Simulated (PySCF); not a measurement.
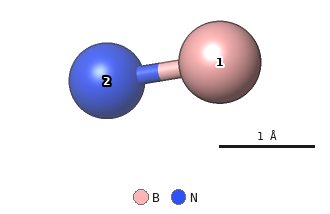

Figure 1. The input geometry (ball-and-stick view, seen at a tilt; atoms are numbered from 1 in the order of the input). Bond lengths as drawn: B–N 1.32 Å.

# Geometry relaxation, with input and output: BN

System: BN (boron nitride), multiplicity 3.
Method: PBE0/def2-TZVP, UKS (PySCF 2.14.0).

The geometry comes from this level: PBE0-D4/def2-TZVP symmetrised. Figures and captions count atoms from 1; the log counts them from 0 in places.

Log:
```
#|     Arguments passed to driver run_optimizer():      |#
customengine              <pyscf.geomopt.geometric_solver.PySCFEngine object>
maxiter                   80
----------------------------------------------------------
Custom engine selected.
Bonds will be generated from interatomic distances less than 1.20 times sum of covalent radii
6 internal coordinates being used (instead of 6 Cartesians)
Internal coordinate system (atoms numbered from 1):
Distance 1-2
Translation-X 1-2
Translation-Y 1-2
Translation-Z 1-2
Rotation-A 1-2
Rotation-B 1-2
Rotation-C 1-2
<class 'geometric.internal.Distance'> : 1
<class 'geometric.internal.TranslationX'> : 1
<class 'geometric.internal.TranslationY'> : 1
<class 'geometric.internal.TranslationZ'> : 1
<class 'geometric.internal.RotationA'> : 1
<class 'geometric.internal.RotationB'> : 1
<class 'geometric.internal.RotationC'> : 1
> ===== Optimization Info: ====
> Job type: Energy minimization
> Maximum number of optimization cycles: 80
> Initial / maximum trust radius (Angstrom): 0.100 / 0.300
> Convergence Criteria:
> Will converge when all 5 criteria are reached:
>  |Delta-E| < 1.00e-06
>  RMS-Grad  < 3.00e-04
>  Max-Grad  < 4.50e-04
>  RMS-Disp  < 1.20e-03
>  Max-Disp  < 1.80e-03
> === End Optimization Info ===

Geometry optimization cycle 1
Cartesian coordinates (Angstrom)
 Atom        New coordinates             dX        dY        dZ
   B   0.000000   0.000000  -0.657735    0.000000  0.000000  0.000000
   N   0.000000   0.000000   0.657735    0.000000  0.000000  0.000000

WARN: HOMO -0.23346900177161 >= LUMO -0.319240593644084

converged SCF energy = -79.3388754650584  <S^2> = 2.0054857  2S+1 = 3.0036549
--------------- UKS_Scanner gradients ---------------
         x                y                z
0 B     0.0000000000    -0.0000000000     0.0000150581
1 N    -0.0000000000     0.0000000000    -0.0000157909
----------------------------------------------
cycle 1: E = -79.3388754651  dE = -79.3389  norm(grad) = 2.18197e-05
Step    0 : Gradient = 1.543e-05/1.579e-05 (rms/max) Energy = -79.3388754651
Hessian Eigenvalues: 5.00000e-02 5.00000e-02 5.00000e-02 ... 5.00000e-02 5.00000e-02 6.30737e-01

Geometry optimization cycle 2
Cartesian coordinates (Angstrom)
 Atom        New coordinates             dX        dY        dZ
   B  -0.000000   0.000000  -0.657734   -0.000000  0.000000  0.000001
   N   0.000000  -0.000000   0.657749    0.000000 -0.000000  0.000014
converged SCF energy = -79.338875465113  <S^2> = 2.0054857  2S+1 = 3.0036549
--------------- UKS_Scanner gradients ---------------
         x                y                z
0 B    -0.0000000000     0.0000000000     0.0000021242
1 N    -0.0000000000    -0.0000000000    -0.0000028576
----------------------------------------------
cycle 2: E = -79.3388754651  dE = -5.4527e-11  norm(grad) = 3.56067e-06
Step    1 : Displace = 6.470e-06/6.470e-06 (rms/max) Trust = 1.000e-01 (=) Grad = 2.518e-06/2.858e-06 (rms/max) E (change) = -79.3388754651 (-5.453e-11) Quality = 0.281
Hessian Eigenvalues: 5.00000e-02 5.00000e-02 5.00000e-02 ... 5.00000e-02 5.00000e-02 6.30737e-01
Converged! =D

converged: True
B          -0.00000000        0.00000000       -0.65773371
N           0.00000000       -0.00000000        0.65774922

WARN: HOMO -0.233468170430809 >= LUMO -0.319236715802365

converged SCF energy = -79.3388754774962  <S^2> = 2.0054857  2S+1 = 3.0036549
total energy: -79.33887548 hartree
frequencies (1/cm) [1602.4]
temperature 298.1500 [K]
pressure 101325.00 [Pa]
Rotational constants [GHz] inf 47.86579 47.86579
Symmetry number 1
Zero-point energy (ZPE) 0.00365 [Eh]   9584.755 [J/mol]
                           tot       elec      trans        rot        vib
Entropy [J/mol/K]       206.737      9.134    148.799     48.772      0.032
Cv [J/mol/K]             21.004      0.000     12.472      8.314      0.218
Cp [J/mol/K]             29.319      0.000     20.786      8.314      0.218
Internal energy [J/mol]                      3718.434   2478.956   9593.158
Internal energy [Eh]   -79.33286  -79.33888
Enthalpy [J/mol]                             6197.391   2478.956   9593.158
Enthalpy [Eh]          -79.33192
Gibbs free energy [J/mol]                  -38167.036 -12062.371   9583.668
Gibbs free energy [Eh] -79.35539
```

Trajectory as extended XYZ (Å, eV, eV/Å), 2 frames, from step=0 to step=1:
```
2
Properties=species:S:1:pos:R:3:forces:R:3 step=0 energy=-2158.92078
B     0.0000    0.0000   -0.6577    0.0000   0.0000  -0.0008
N     0.0000    0.0000    0.6577    0.0000   0.0000   0.0008
2
Properties=species:S:1:pos:R:3:forces:R:3 step=1 energy=-2158.92078
B     0.0000    0.0000   -0.6577    0.0000   0.0000  -0.0001
N     0.0000    0.0000    0.6577    0.0000   0.0000   0.0001
```

This output came from the following input.

Input (job.py):
```python
import numpy
from pyscf import gto, dft, symm
from pyscf.hessian import thermo
from pyscf.geomopt.geometric_solver import kernel as optimise

system = gto.M(
    atom='''
B      0.000000     0.000000    -1.242939
N      0.000000     0.000000     1.242939
''',
    basis='def2-tzvp',
    max_memory=1860,
    spin=2,
    unit='bohr',
    verbose=3,
)

myscf = dft.UKS(system)
myscf.xc = 'pbe0'
myscf.conv_tol = 1e-10
myscf.grids.level = 4
converged, mol_eq = optimise(myscf, maxsteps=80)
print('converged:', converged)
print(mol_eq.tostring())

myscf.reset(mol_eq)
system = mol_eq
myscf.kernel()
e_final = myscf.e_tot
print(f'total energy: {e_final:.8f} hartree')
hess = myscf.Hessian().kernel()
modes = thermo.harmonic_analysis(system, hess)
print('frequencies (1/cm)', numpy.round(modes['freq_wavenumber'], 1))
symm.geom.TOLERANCE = 1e-3  # for the symmetry number
th = thermo.thermo(myscf, modes['freq_au'], 298.15, 101325)
thermo.dump_thermo(system, th)
```

Run as:
```bash
OMP_NUM_THREADS=1 python job.py
```

Key numbers:

| quantity | value |
| --- | --- |
| outcome | converged |
| total energy | −79.338875 hartree |
| basis functions | 62 |
| ⟨S²⟩ | 2.005 |
| zero-point energy | 0.003651 hartree |
| dipole moment | 2.14 D |
| wavenumbers, lowest and highest | 1602 cm⁻¹ |
| hardware | 1 thread of Arm Neoverse V1, 24 GiB of memory available, shared host |
| wall time | 41 s |
| peak memory | 0.9 GiB |
